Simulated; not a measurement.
Molecular dynamics, with input and output: SiH$_{2}$SCl$_{4}$ (part 1 of 4)

SiH$_{2}$SCl$_{4}$, computed with RKS B3LYP/def2-SVP.

It belongs to a series of runs on one base structure; here: dynamics from the highest image of the converged band. Figures and captions count atoms from 1; the log counts them from 0 in places.

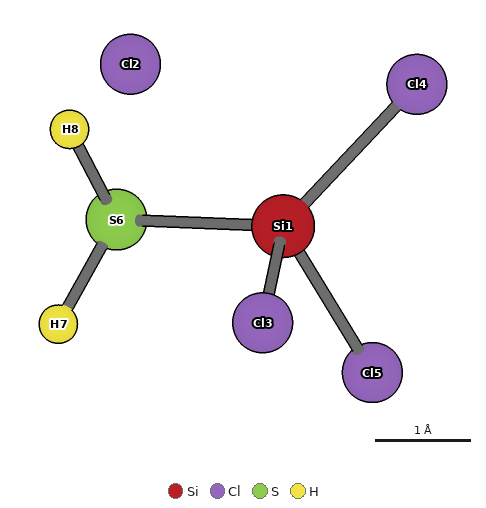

Fig. 1: The input geometry (ball-and-stick view, seen at a tilt; atoms are numbered from 1 in the order of the input). Bond lengths as drawn: Cl–Si 2.06 to 2.12 Å, H–S 1.36 to 1.50 Å and S–Si 2.37 Å.

**Results in brief**

| quantity | value |
| --- | --- |
| outcome | finished |
| mean temperature over the second half | 997 K |
| trajectory | 200 steps, 100 fs |
| ensemble | nve |
| temperature in the input | 300.0 K |
| time step | 0.5 fs |
| potential energy (last step) | −68821.3662 eV |
| mean-field energy (last step) | −68821.3662 eV |
| largest force (length of the vector) (last step) | 1.348 eV/Å |
| hardware | 4 threads of Arm Neoverse V1, 24 GiB of memory available, shared host |
| wall time | 7.2 min (CPU time 27 min) |
| peak memory | 0.34 GiB |

So short a trajectory is not equilibrated.

**The input**
```yaml
crystal:
  periodic: [false, false, false]
  atoms:
    - { symbol: Si, position_ang: [-0.39213, 0.089863, -0.193605] }
    - { symbol: Cl, position_ang: [-0.1715, 0.918518, 2.173972] }
    - { symbol: Cl, position_ang: [1.288369, -1.064488, 0.165724] }
    - { symbol: Cl, position_ang: [-0.209283, 2.03558, -0.848479] }
    - { symbol: Cl, position_ang: [-1.021313, -0.845518, -1.986313] }
    - { symbol: S, position_ang: [-2.47907, -0.432572, 0.803722] }
    - { symbol: H, position_ang: [-2.136632, -1.7229, 1.04201] }
    - { symbol: H, position_ang: [-1.714843, 0.148717, 1.959267] }
basis:
  gaussian: { orbitals: def2-SVP }
hamiltonian:
  xc: b3lyp
md:
  timestep: 0.5
  n_steps: 200
  ensemble: nve
  temperature: 300.0
  initial_velocities: maxwell_boltzmann
  seed: 9290
```

Launch command:
```bash
dft run input.yaml --threads 4 --pin off --max-ram 5120MiB --backend cpu --events-out ev --progress --plain --runs-dir out
```

**Log**
```
Engine: dft, aarch64-unknown-linux-gnu
Functional definition: B3LYP
  parameter a0 = 0.2
  parameter ax = 0.72
  parameter ac = 0.81
  exchange = (1 - a0 - ax)*slater_x + ax*b88_x + a0*exact_x
  correlation = (1 - ac)*vwn_rpa_c + ac*lyp_c
1148 factors; integrals over basis functions are off by at most 4.1e-4 eV
mean field evaluation 1: about -68818.8701 eV, gradient 2.4e1 eV
mean field evaluation 2: about -68816.9792 eV, gradient 3.6e1 eV
mean field evaluation 4: about -68820.4779 eV, gradient 6.1e-1 eV
mean field evaluation 8: about -68820.4814 eV, gradient 1.4e-2 eV
mean field -68820.48142990 eV, -2529.1060443510 hartree, gradient 2.1e-5 eV, S^2 0.000000; 0 other end points of the search recorded, 0 dependent functions left out
the calculation of the forces begins
reference -68820.48168567 eV, -2529.1060537503 hartree; 50, 50 occupied and 68, 68 virtual orbitals, 1148 factors
md step     0: t =     0.00 fs  T =   300.0 K  F+E_penalty+E_count = -68820.48142990 eV  E_kin = 0.232668 eV  conserved = -68820.24876190 eV  (24 SCF iters)
these checks for a lower state are left out or cut short: starts, cluster_reference, orbital_swaps, neighbouring_geometries, increment
1148 factors; integrals over basis functions are off by at most 4.1e-4 eV
mean field evaluation 16: about -68820.4777 eV, gradient 1.9e-3 eV
mean field -68820.47980634 eV, -2529.1059846862 hartree, gradient 2.2e-5 eV, S^2 0.000000; 0 other end points of the search recorded, 0 dependent functions left out
the calculation of the forces begins
reference -68820.48006205 eV, -2529.1059940836 hartree; 50, 50 occupied and 68, 68 virtual orbitals, 1148 factors
md step     1: t =     0.50 fs  T =   297.9 K  F+E_penalty+E_count = -68820.47980634 eV  E_kin = 0.231040 eV  conserved = -68820.24876584 eV  (27 SCF iters)
[... from here on the SCF iterations and repeated set-up lines of each step are left out, up to the last step ...]
md step     2: t =     1.00 fs  T =   292.0 K  F+E_penalty+E_count = -68820.47524762 eV  E_kin = 0.226498 eV  conserved = -68820.24874954 eV  (27 SCF iters)
md step     3: t =     1.50 fs  T =   282.8 K  F+E_penalty+E_count = -68820.46807512 eV  E_kin = 0.219360 eV  conserved = -68820.24871510 eV  (27 SCF iters)
md step     4: t =     2.00 fs  T =   271.1 K  F+E_penalty+E_count = -68820.45889620 eV  E_kin = 0.210229 eV  conserved = -68820.24866681 eV  (27 SCF iters)
md step     5: t =     2.50 fs  T =   257.8 K  F+E_penalty+E_count = -68820.44853335 eV  E_kin = 0.199923 eV  conserved = -68820.24861007 eV  (27 SCF iters)
md step     6: t =     3.00 fs  T =   244.2 K  F+E_penalty+E_count = -68820.43793369 eV  E_kin = 0.189383 eV  conserved = -68820.24855109 eV  (27 SCF iters)
md step     7: t =     3.50 fs  T =   231.5 K  F+E_penalty+E_count = -68820.42806434 eV  E_kin = 0.179567 eV  conserved = -68820.24849752 eV  (27 SCF iters)
md step     8: t =     4.00 fs  T =   220.9 K  F+E_penalty+E_count = -68820.41979583 eV  E_kin = 0.171340 eV  conserved = -68820.24845633 eV  (23 SCF iters)
md step     9: t =     4.50 fs  T =   213.2 K  F+E_penalty+E_count = -68820.41379010 eV  E_kin = 0.165356 eV  conserved = -68820.24843407 eV  (22 SCF iters)
md step    10: t =     5.00 fs  T =   208.8 K  F+E_penalty+E_count = -68820.41040555 eV  E_kin = 0.161972 eV  conserved = -68820.24843365 eV  (22 SCF iters)
md step    11: t =     5.50 fs  T =   207.8 K  F+E_penalty+E_count = -68820.40964962 eV  E_kin = 0.161195 eV  conserved = -68820.24845468 eV  (23 SCF iters)
md step    12: t =     6.00 fs  T =   209.8 K  F+E_penalty+E_count = -68820.41119157 eV  E_kin = 0.162700 eV  conserved = -68820.24849203 eV  (23 SCF iters)
md step    13: t =     6.50 fs  T =   213.9 K  F+E_penalty+E_count = -68820.41444455 eV  E_kin = 0.165907 eV  conserved = -68820.24853721 eV  (23 SCF iters)
md step    14: t =     7.00 fs  T =   219.3 K  F+E_penalty+E_count = -68820.41869769 eV  E_kin = 0.170117 eV  conserved = -68820.24858093 eV  (23 SCF iters)
md step    15: t =     7.50 fs  T =   225.2 K  F+E_penalty+E_count = -68820.42326097 eV  E_kin = 0.174646 eV  conserved = -68820.24861505 eV  (27 SCF iters)
md step    16: t =     8.00 fs  T =   230.7 K  F+E_penalty+E_count = -68820.42758277 eV  E_kin = 0.178946 eV  conserved = -68820.24863663 eV  (27 SCF iters)
md step    17: t =     8.50 fs  T =   235.5 K  F+E_penalty+E_count = -68820.43130018 eV  E_kin = 0.182653 eV  conserved = -68820.24864676 eV  (27 SCF iters)
md step    18: t =     9.00 fs  T =   239.3 K  F+E_penalty+E_count = -68820.43421973 eV  E_kin = 0.185569 eV  conserved = -68820.24865051 eV  (25 SCF iters)
md step    19: t =     9.50 fs  T =   241.9 K  F+E_penalty+E_count = -68820.43624327 eV  E_kin = 0.187590 eV  conserved = -68820.24865363 eV  (26 SCF iters)
md step    20: t =    10.00 fs  T =   243.2 K  F+E_penalty+E_count = -68820.43728220 eV  E_kin = 0.188622 eV  conserved = -68820.24865999 eV  (27 SCF iters)
md step    21: t =    10.50 fs  T =   243.1 K  F+E_penalty+E_count = -68820.43720090 eV  E_kin = 0.188531 eV  conserved = -68820.24866979 eV  (27 SCF iters)
md step    22: t =    11.00 fs  T =   241.3 K  F+E_penalty+E_count = -68820.43581615 eV  E_kin = 0.187136 eV  conserved = -68820.24867989 eV  (27 SCF iters)
md step    23: t =    11.50 fs  T =   237.6 K  F+E_penalty+E_count = -68820.43294985 eV  E_kin = 0.184266 eV  conserved = -68820.24868405 eV  (27 SCF iters)
md step    24: t =    12.00 fs  T =   231.9 K  F+E_penalty+E_count = -68820.42851550 eV  E_kin = 0.179838 eV  conserved = -68820.24867749 eV  (27 SCF iters)
md step    25: t =    12.50 fs  T =   224.3 K  F+E_penalty+E_count = -68820.42259701 eV  E_kin = 0.173939 eV  conserved = -68820.24865799 eV  (27 SCF iters)
md step    26: t =    13.00 fs  T =   215.2 K  F+E_penalty+E_count = -68820.41549292 eV  E_kin = 0.166868 eV  conserved = -68820.24862505 eV  (27 SCF iters)
md step    27: t =    13.50 fs  T =   205.2 K  F+E_penalty+E_count = -68820.40771594 eV  E_kin = 0.159134 eV  conserved = -68820.24858195 eV  (22 SCF iters)
md step    28: t =    14.00 fs  T =   195.2 K  F+E_penalty+E_count = -68820.39994273 eV  E_kin = 0.151409 eV  conserved = -68820.24853363 eV  (22 SCF iters)
md step    29: t =    14.50 fs  T =   186.2 K  F+E_penalty+E_count = -68820.39293344 eV  E_kin = 0.144447 eV  conserved = -68820.24848652 eV  (23 SCF iters)
md step    30: t =    15.00 fs  T =   179.2 K  F+E_penalty+E_count = -68820.38743464 eV  E_kin = 0.138988 eV  conserved = -68820.24844616 eV  (22 SCF iters)
md step    31: t =    15.50 fs  T =   174.9 K  F+E_penalty+E_count = -68820.38408747 eV  E_kin = 0.135670 eV  conserved = -68820.24841738 eV  (23 SCF iters)
md step    32: t =    16.00 fs  T =   174.0 K  F+E_penalty+E_count = -68820.38335021 eV  E_kin = 0.134947 eV  conserved = -68820.24840353 eV  (23 SCF iters)
md step    33: t =    16.50 fs  T =   176.7 K  F+E_penalty+E_count = -68820.38544470 eV  E_kin = 0.137038 eV  conserved = -68820.24840643 eV  (24 SCF iters)
md step    34: t =    17.00 fs  T =   183.0 K  F+E_penalty+E_count = -68820.39032902 eV  E_kin = 0.141903 eV  conserved = -68820.24842625 eV  (24 SCF iters)
md step    35: t =    17.50 fs  T =   192.4 K  F+E_penalty+E_count = -68820.39769665 eV  E_kin = 0.149235 eV  conserved = -68820.24846196 eV  (27 SCF iters)
md step    36: t =    18.00 fs  T =   204.4 K  F+E_penalty+E_count = -68820.40699787 eV  E_kin = 0.158486 eV  conserved = -68820.24851139 eV  (26 SCF iters)
md step    37: t =    18.50 fs  T =   217.8 K  F+E_penalty+E_count = -68820.41747900 eV  E_kin = 0.168906 eV  conserved = -68820.24857277 eV  (26 SCF iters)
md step    38: t =    19.00 fs  T =   231.6 K  F+E_penalty+E_count = -68820.42822668 eV  E_kin = 0.179584 eV  conserved = -68820.24864251 eV  (25 SCF iters)
md step    39: t =    19.50 fs  T =   244.3 K  F+E_penalty+E_count = -68820.43822049 eV  E_kin = 0.189501 eV  conserved = -68820.24871923 eV  (27 SCF iters)
md step    40: t =    20.00 fs  T =   254.8 K  F+E_penalty+E_count = -68820.44637872 eV  E_kin = 0.197579 eV  conserved = -68820.24879944 eV  (27 SCF iters)
md step    41: t =    20.50 fs  T =   261.4 K  F+E_penalty+E_count = -68820.45162099 eV  E_kin = 0.202743 eV  conserved = -68820.24887760 eV  (27 SCF iters)
md step    42: t =    21.00 fs  T =   263.1 K  F+E_penalty+E_count = -68820.45296605 eV  E_kin = 0.204024 eV  conserved = -68820.24894215 eV  (27 SCF iters)
md step    43: t =    21.50 fs  T =   258.8 K  F+E_penalty+E_count = -68820.44970832 eV  E_kin = 0.200733 eV  conserved = -68820.24897500 eV  (27 SCF iters)
md step    44: t =    22.00 fs  T =   248.5 K  F+E_penalty+E_count = -68820.44169014 eV  E_kin = 0.192738 eV  conserved = -68820.24895241 eV  (27 SCF iters)
md step    45: t =    22.50 fs  T =   233.1 K  F+E_penalty+E_count = -68820.42963755 eV  E_kin = 0.180784 eV  conserved = -68820.24885402 eV  (27 SCF iters)
md step    46: t =    23.00 fs  T =   215.0 K  F+E_penalty+E_count = -68820.41542281 eV  E_kin = 0.166744 eV  conserved = -68820.24867898 eV  (26 SCF iters)
md step    47: t =    23.50 fs  T =   198.0 K  F+E_penalty+E_count = -68820.40202585 eV  E_kin = 0.153566 eV  conserved = -68820.24845982 eV  (27 SCF iters)
md step    48: t =    24.00 fs  T =   186.6 K  F+E_penalty+E_count = -68820.39299550 eV  E_kin = 0.144733 eV  conserved = -68820.24826292 eV  (27 SCF iters)
md step    49: t =    24.50 fs  T =   184.7 K  F+E_penalty+E_count = -68820.39142652 eV  E_kin = 0.143260 eV  conserved = -68820.24816637 eV  (24 SCF iters)
md step    50: t =    25.00 fs  T =   194.2 K  F+E_penalty+E_count = -68820.39880483 eV  E_kin = 0.150586 eV  conserved = -68820.24821860 eV  (23 SCF iters)
md step    51: t =    25.50 fs  T =   213.9 K  F+E_penalty+E_count = -68820.41430008 eV  E_kin = 0.165890 eV  conserved = -68820.24840982 eV  (26 SCF iters)
md step    52: t =    26.00 fs  T =   240.1 K  F+E_penalty+E_count = -68820.43492361 eV  E_kin = 0.186248 eV  conserved = -68820.24867517 eV  (27 SCF iters)
md step    53: t =    26.50 fs  T =   267.6 K  F+E_penalty+E_count = -68820.45650398 eV  E_kin = 0.207575 eV  conserved = -68820.24892859 eV  (27 SCF iters)
md step    54: t =    27.00 fs  T =   291.3 K  F+E_penalty+E_count = -68820.47499061 eV  E_kin = 0.225889 eV  conserved = -68820.24910200 eV  (27 SCF iters)
md step    55: t =    27.50 fs  T =   307.3 K  F+E_penalty+E_count = -68820.48750721 eV  E_kin = 0.238340 eV  conserved = -68820.24916715 eV  (27 SCF iters)
md step    56: t =    28.00 fs  T =   314.2 K  F+E_penalty+E_count = -68820.49282678 eV  E_kin = 0.243694 eV  conserved = -68820.24913243 eV  (27 SCF iters)
md step    57: t =    28.50 fs  T =   312.4 K  F+E_penalty+E_count = -68820.49128648 eV  E_kin = 0.242259 eV  conserved = -68820.24902738 eV  (25 SCF iters)
md step    58: t =    29.00 fs  T =   303.6 K  F+E_penalty+E_count = -68820.48436339 eV  E_kin = 0.235477 eV  conserved = -68820.24888639 eV  (27 SCF iters)
md step    59: t =    29.50 fs  T =   290.7 K  F+E_penalty+E_count = -68820.47415526 eV  E_kin = 0.225417 eV  conserved = -68820.24873818 eV  (27 SCF iters)
md step    60: t =    30.00 fs  T =   276.4 K  F+E_penalty+E_count = -68820.46293005 eV  E_kin = 0.214328 eV  conserved = -68820.24860214 eV  (27 SCF iters)
md step    61: t =    30.50 fs  T =   263.4 K  F+E_penalty+E_count = -68820.45280926 eV  E_kin = 0.204320 eV  conserved = -68820.24848906 eV  (27 SCF iters)
md step    62: t =    31.00 fs  T =   254.2 K  F+E_penalty+E_count = -68820.44558110 eV  E_kin = 0.197177 eV  conserved = -68820.24840381 eV  (23 SCF iters)
md step    63: t =    31.50 fs  T =   250.5 K  F+E_penalty+E_count = -68820.44260537 eV  E_kin = 0.194256 eV  conserved = -68820.24834892 eV  (24 SCF iters)
md step    64: t =    32.00 fs  T =   253.3 K  F+E_penalty+E_count = -68820.44476145 eV  E_kin = 0.196434 eV  conserved = -68820.24832731 eV  (24 SCF iters)
md step    65: t =    32.50 fs  T =   263.1 K  F+E_penalty+E_count = -68820.45239676 eV  E_kin = 0.204053 eV  conserved = -68820.24834381 eV  (24 SCF iters)
md step    66: t =    33.00 fs  T =   279.6 K  F+E_penalty+E_count = -68820.46525020 eV  E_kin = 0.216844 eV  conserved = -68820.24840607 eV  (26 SCF iters)
md step    67: t =    33.50 fs  T =   301.5 K  F+E_penalty+E_count = -68820.48234775 eV  E_kin = 0.233826 eV  conserved = -68820.24852177 eV  (27 SCF iters)
md step    68: t =    34.00 fs  T =   326.5 K  F+E_penalty+E_count = -68820.50190706 eV  E_kin = 0.253214 eV  conserved = -68820.24869329 eV  (26 SCF iters)
md step    69: t =    34.50 fs  T =   351.3 K  F+E_penalty+E_count = -68820.52133085 eV  E_kin = 0.272420 eV  conserved = -68820.24891083 eV  (27 SCF iters)
md step    70: t =    35.00 fs  T =   371.7 K  F+E_penalty+E_count = -68820.53740167 eV  E_kin = 0.288259 eV  conserved = -68820.24914316 eV  (27 SCF iters)
md step    71: t =    35.50 fs  T =   383.6 K  F+E_penalty+E_count = -68820.54680021 eV  E_kin = 0.297467 eV  conserved = -68820.24933342 eV  (27 SCF iters)
md step    72: t =    36.00 fs  T =   383.7 K  F+E_penalty+E_count = -68820.54699676 eV  E_kin = 0.297591 eV  conserved = -68820.24940540 eV  (27 SCF iters)
md step    73: t =    36.50 fs  T =   371.5 K  F+E_penalty+E_count = -68820.53739001 eV  E_kin = 0.288100 eV  conserved = -68820.24929009 eV  (26 SCF iters)
md step    74: t =    37.00 fs  T =   349.8 K  F+E_penalty+E_count = -68820.52028036 eV  E_kin = 0.271310 eV  conserved = -68820.24897017 eV  (25 SCF iters)
md step    75: t =    37.50 fs  T =   325.6 K  F+E_penalty+E_count = -68820.50101914 eV  E_kin = 0.252498 eV  conserved = -68820.24852136 eV  (25 SCF iters)
md step    76: t =    38.00 fs  T =   307.7 K  F+E_penalty+E_count = -68820.48676181 eV  E_kin = 0.238652 eV  conserved = -68820.24811018 eV  (27 SCF iters)
md step    77: t =    38.50 fs  T =   304.3 K  F+E_penalty+E_count = -68820.48391870 eV  E_kin = 0.235997 eV  conserved = -68820.24792138 eV  (25 SCF iters)
md step    78: t =    39.00 fs  T =   318.9 K  F+E_penalty+E_count = -68820.49540169 eV  E_kin = 0.247354 eV  conserved = -68820.24804761 eV  (21 SCF iters)
md step    79: t =    39.50 fs  T =   349.2 K  F+E_penalty+E_count = -68820.51925872 eV  E_kin = 0.270831 eV  conserved = -68820.24842821 eV  (27 SCF iters)
md step    80: t =    40.00 fs  T =   387.7 K  F+E_penalty+E_count = -68820.54957191 eV  E_kin = 0.300681 eV  conserved = -68820.24889089 eV  (27 SCF iters)
md step    81: t =    40.50 fs  T =   425.2 K  F+E_penalty+E_count = -68820.57902430 eV  E_kin = 0.329766 eV  conserved = -68820.24925818 eV  (26 SCF iters)
md step    82: t =    41.00 fs  T =   454.1 K  F+E_penalty+E_count = -68820.60160325 eV  E_kin = 0.352171 eV  conserved = -68820.24943229 eV  (26 SCF iters)
md step    83: t =    41.50 fs  T =   470.3 K  F+E_penalty+E_count = -68820.61418282 eV  E_kin = 0.364774 eV  conserved = -68820.24940852 eV  (26 SCF iters)
md step    84: t =    42.00 fs  T =   473.8 K  F+E_penalty+E_count = -68820.61670293 eV  E_kin = 0.367460 eV  conserved = -68820.24924320 eV  (26 SCF iters)
md step    85: t =    42.50 fs  T =   467.3 K  F+E_penalty+E_count = -68820.61139766 eV  E_kin = 0.362390 eV  conserved = -68820.24900805 eV  (26 SCF iters)
md step    86: t =    43.00 fs  T =   455.1 K  F+E_penalty+E_count = -68820.60172125 eV  E_kin = 0.352958 eV  conserved = -68820.24876299 eV  (27 SCF iters)
md step    87: t =    43.50 fs  T =   442.1 K  F+E_penalty+E_count = -68820.59140703 eV  E_kin = 0.342860 eV  conserved = -68820.24854689 eV  (27 SCF iters)
md step    88: t =    44.00 fs  T =   432.5 K  F+E_penalty+E_count = -68820.58382369 eV  E_kin = 0.335443 eV  conserved = -68820.24838043 eV  (27 SCF iters)
md step    89: t =    44.50 fs  T =   429.8 K  F+E_penalty+E_count = -68820.58160700 eV  E_kin = 0.333334 eV  conserved = -68820.24827320 eV  (23 SCF iters)
md step    90: t =    45.00 fs  T =   436.1 K  F+E_penalty+E_count = -68820.58647004 eV  E_kin = 0.338239 eV  conserved = -68820.24823059 eV  (23 SCF iters)
md step    91: t =    45.50 fs  T =   452.4 K  F+E_penalty+E_count = -68820.59909411 eV  E_kin = 0.350836 eV  conserved = -68820.24825790 eV  (23 SCF iters)
md step    92: t =    46.00 fs  T =   477.9 K  F+E_penalty+E_count = -68820.61903922 eV  E_kin = 0.370678 eV  conserved = -68820.24836111 eV  (26 SCF iters)
md step    93: t =    46.50 fs  T =   510.8 K  F+E_penalty+E_count = -68820.64466673 eV  E_kin = 0.396124 eV  conserved = -68820.24854250 eV  (27 SCF iters)
md step    94: t =    47.00 fs  T =   547.1 K  F+E_penalty+E_count = -68820.67313073 eV  E_kin = 0.424336 eV  conserved = -68820.24879464 eV  (27 SCF iters)
md step    95: t =    47.50 fs  T =   582.1 K  F+E_penalty+E_count = -68820.70054362 eV  E_kin = 0.451453 eV  conserved = -68820.24909082 eV  (27 SCF iters)
md step    96: t =    48.00 fs  T =   610.0 K  F+E_penalty+E_count = -68820.72245320 eV  E_kin = 0.473078 eV  conserved = -68820.24937530 eV  (26 SCF iters)
md step    97: t =    48.50 fs  T =   625.6 K  F+E_penalty+E_count = -68820.73474523 eV  E_kin = 0.485181 eV  conserved = -68820.24956462 eV  (25 SCF iters)
md step    98: t =    49.00 fs  T =   625.8 K  F+E_penalty+E_count = -68820.73493959 eV  E_kin = 0.485375 eV  conserved = -68820.24956480 eV  (27 SCF iters)
md step    99: t =    49.50 fs  T =   611.5 K  F+E_penalty+E_count = -68820.72357833 eV  E_kin = 0.474263 eV  conserved = -68820.24931496 eV  (26 SCF iters)
md step   100: t =    50.00 fs  T =   588.2 K  F+E_penalty+E_count = -68820.70503928 eV  E_kin = 0.456194 eV  conserved = -68820.24884484 eV  (26 SCF iters)
md step   101: t =    50.50 fs  T =   565.6 K  F+E_penalty+E_count = -68820.68694410 eV  E_kin = 0.438638 eV  conserved = -68820.24830625 eV  (27 SCF iters)
md step   102: t =    51.00 fs  T =   554.2 K  F+E_penalty+E_count = -68820.67776368 eV  E_kin = 0.429837 eV  conserved = -68820.24792679 eV  (27 SCF iters)
```
